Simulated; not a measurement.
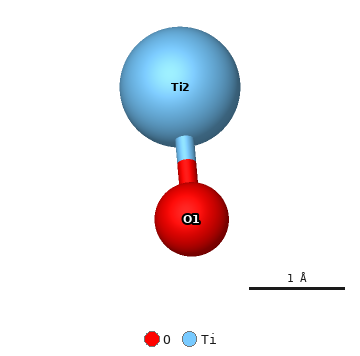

Fig. 1: The starting structure (ball-and-stick view, seen at an oblique angle; atoms are numbered from 1 in the order of the input). Sticks mark near contacts. Bond lengths as drawn: O–Ti 1.57 Å.

**Geometry relaxation, with input and output: TiO (charge +1)**

- system: TiO, charge +1, multiplicity 2
- method: UKS PBE0-D4/def2-TZVPP

Figures and captions count atoms from 1; the log counts them from 0 in places.

### Input file
```yaml
crystal:
  periodic: [false, false, false]
  atoms:
    - { symbol: O, position_ang: [0.0, 0.0, 0.05351205] }
    - { symbol: Ti, position_ang: [0.0, 0.0, 1.62436795] }
magnetization:
  spin_polarized: true
  initial_magnetization: 1
total_charge: 1
basis:
  gaussian: { orbitals: def2-TZVPP }
hamiltonian:
  xc: pbe0
  dispersion: d4
relax:
  f_tol: 0.002
  max_steps: 150
```

Command:
```bash
dft run input.yaml --threads 2 --pin off --max-ram 5120MiB --backend cpu --events-out ev --progress --plain --runs-dir out
```

### What the program printed
```
The last accepted step is kept in [file] (removed where the run ends without a failure and the disk answers)
Engine: dft, aarch64-unknown-linux-gnu
Functional definition: PBE0
  parameter a = 0.25
  parameter kappa = 0.804
  parameter beta = 0.06672455060314922
  exchange = (1 - a)*pbe_x(kappa = kappa, mu = beta*pi^2/3) + a*exact_x
  correlation = pbe_c(beta = beta)
663 factors; their error is unknown
mean field evaluation 1: about -25117.2462 eV, gradient 9.3e1 eV
mean field evaluation 2: about -24756.0406 eV, gradient 2.7e2 eV
mean field evaluation 4: about -25147.5325 eV, gradient 8.9e0 eV
mean field evaluation 8: about -25147.7480 eV, gradient 1.7e-1 eV
mean field evaluation 16: about -25147.8832 eV, gradient 3.9e-4 eV
mean field -25147.88322373 eV, -924.1676626246 hartree, gradient 2.6e-5 eV, S^2 0.761793; 2 other end points of the search recorded, 0 dependent functions left out
the calculation of the forces begins
reference -25147.88325151 eV, -924.1676636454 hartree; 15, 14 occupied and 80, 81 virtual orbitals, 663 factors
relax step   1: F+E_penalty+E_count = -25147.90999568 eV  Δ(F+E_penalty+E_count) = +0.000e0 eV  max|allowed force component| = 8.948e-1 eV/Å  Δτ_max = 0.0000 Å  (47 SCF iters, accepted)
these checks for a lower state are left out or cut short: starts, cluster_reference, orbital_swaps, neighbouring_geometries, increment
663 factors; their error is unknown
mean field evaluation 32: about -25147.8892 eV, gradient 2.2e-5 eV
mean field -25147.88916752 eV, -924.1678810550 hartree, gradient 2.2e-5 eV, S^2 0.761022; 0 other end points of the search recorded, 0 dependent functions left out
the calculation of the forces begins
reference -25147.88919525 eV, -924.1678820740 hartree; 15, 14 occupied and 80, 81 virtual orbitals, 663 factors
relax step   2: F+E_penalty+E_count = -25147.91600514 eV  Δ(F+E_penalty+E_count) = -6.009e-3 eV  max|allowed force component| = 3.696e-1 eV/Å  Δτ_max = 0.0047 Å  (37 SCF iters, accepted)
these checks for a lower state are left out or cut short: starts, cluster_reference, orbital_swaps, neighbouring_geometries, increment
663 factors; their error is unknown
mean field -25147.89031166 eV, -924.1679231014 hartree, gradient 1.9e-5 eV, S^2 0.760529; 0 other end points of the search recorded, 0 dependent functions left out
the calculation of the forces begins
reference -25147.89033937 eV, -924.1679241194 hartree; 15, 14 occupied and 80, 81 virtual orbitals, 663 factors
relax step   3: F+E_penalty+E_count = -25147.91719559 eV  Δ(F+E_penalty+E_count) = -1.190e-3 eV  max|allowed force component| = 9.003e-3 eV/Å  Δτ_max = 0.0033 Å  (38 SCF iters, accepted)
these checks for a lower state are left out or cut short: starts, cluster_reference, orbital_swaps, neighbouring_geometries, increment
663 factors; their error is unknown
mean field -25147.89030487 eV, -924.1679228518 hartree, gradient 6.7e-5 eV, S^2 0.760589; 0 other end points of the search recorded, 0 dependent functions left out
the calculation of the forces begins
reference -25147.89033258 eV, -924.1679238699 hartree; 15, 14 occupied and 80, 81 virtual orbitals, 663 factors
relax step   4: F+E_penalty+E_count = -25147.91718291 eV  Δ(F+E_penalty+E_count) = +1.269e-5 eV  max|allowed force component| = 3.954e-2 eV/Å  Δτ_max = 0.0004 Å  (28 SCF iters, rejected (line search))
these checks for a lower state are left out or cut short: starts, cluster_reference, orbital_swaps, neighbouring_geometries, increment
663 factors; their error is unknown
mean field -25147.89031345 eV, -924.1679231669 hartree, gradient 2.0e-5 eV, S^2 0.760540; 0 other end points of the search recorded, 0 dependent functions left out
the calculation of the forces begins
reference -25147.89034115 eV, -924.1679241850 hartree; 15, 14 occupied and 80, 81 virtual orbitals, 663 factors
relax step   5: F+E_penalty+E_count = -25147.91719629 eV  Δ(F+E_penalty+E_count) = -6.923e-7 eV  max|allowed force component| = 1.299e-5 eV/Å  Δτ_max = 0.0001 Å  (28 SCF iters, accepted)
663 factors; their error is unknown
mean field evaluation 64: about -25147.8903 eV, gradient 7.4e-2 eV
```

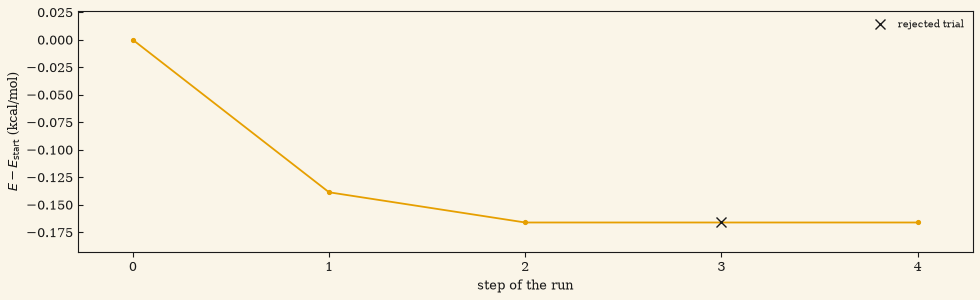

Fig. 2: Progress of the relaxation, step by step (the first geometry is step 0 here and step 1 in the log). The largest moves after the best rigid fit, 0.008 Å, are those of O1 and Ti2. Largest moves by element: O 0.008 Å, Ti 0.008 Å. Distances before and after: O1–Ti2 1.571 → 1.555 Å. Over 4 geometry steps the energy falls by 0.17 kcal/mol. The largest force component goes from 0.89 to under 0.0001 eV/Å. The line search rejected the trial step at point 3 (counted from 0) and went back. (Atoms are counted from 1 in the order of the input.)

```
mean field -25147.89031345 eV, -924.1679231669 hartree, gradient 2.0e-5 eV, S^2 0.760540; 3 other end points of the search recorded, 0 dependent functions left out
the calculation of the forces begins
reference -25147.89034115 eV, -924.1679241850 hartree; 15, 14 occupied and 80, 81 virtual orbitals, 663 factors
Total energy: -25147.91722399 eV, -924.1689121111 hartree
Atom 0 at     0.000000     0.000000     0.061456 Å, force    -0.000000    -0.000000    -0.000013 eV/Å
Atom 1 at    -0.000000    -0.000000     1.616424 Å, force     0.000000    -0.000000     0.000013 eV/Å
Dipole moment:    -0.000000    -0.000000     1.297917 e Å
```

### Trajectory as extended XYZ (Å, eV, eV/Å), 5 frames, from step=1 to step=5
```
2
Properties=species:S:1:pos:R:3:forces:R:3 step=1 energy=-25147.91000
O     0.0000    0.0000    0.0535    0.0000   0.0000   0.8948
Ti    0.0000    0.0000    1.6244    0.0000   0.0000  -0.8948
2
Properties=species:S:1:pos:R:3:forces:R:3 step=2 energy=-25147.91600
O     0.0000    0.0000    0.0583    0.0000   0.0000   0.3696
Ti    0.0000    0.0000    1.6196    0.0000   0.0000  -0.3696
2
Properties=species:S:1:pos:R:3:forces:R:3 step=3 energy=-25147.91720
O     0.0000    0.0000    0.0615    0.0000   0.0000  -0.0090
Ti    0.0000    0.0000    1.6163    0.0000   0.0000   0.0090
2
Properties=species:S:1:pos:R:3:forces:R:3 step=4 energy=-25147.91718 accepted=F
O     0.0000    0.0000    0.0611    0.0000   0.0000   0.0395
Ti    0.0000    0.0000    1.6168    0.0000   0.0000  -0.0395
2
Properties=species:S:1:pos:R:3:forces:R:3 step=5 energy=-25147.91720
O     0.0000    0.0000    0.0615    0.0000   0.0000   0.0000
Ti    0.0000    0.0000    1.6164    0.0000   0.0000   0.0000
```

### Results in brief

| quantity | value |
| --- | --- |
| outcome | converged |
| total energy | −25147.9172 eV |
| mean-field energy | −25147.8903 eV |
| ⟨S²⟩ | 0.761 |
| SCF solution under orbital rotations | stable |
| largest force (length of the vector) at the end | under 0.001 eV/Å |
| hardware | 2 threads of Arm Neoverse N1, 98 GiB of memory available, shared host |
| wall time | 19 s (CPU time 36 s) |
| peak memory | 0.18 GiB |
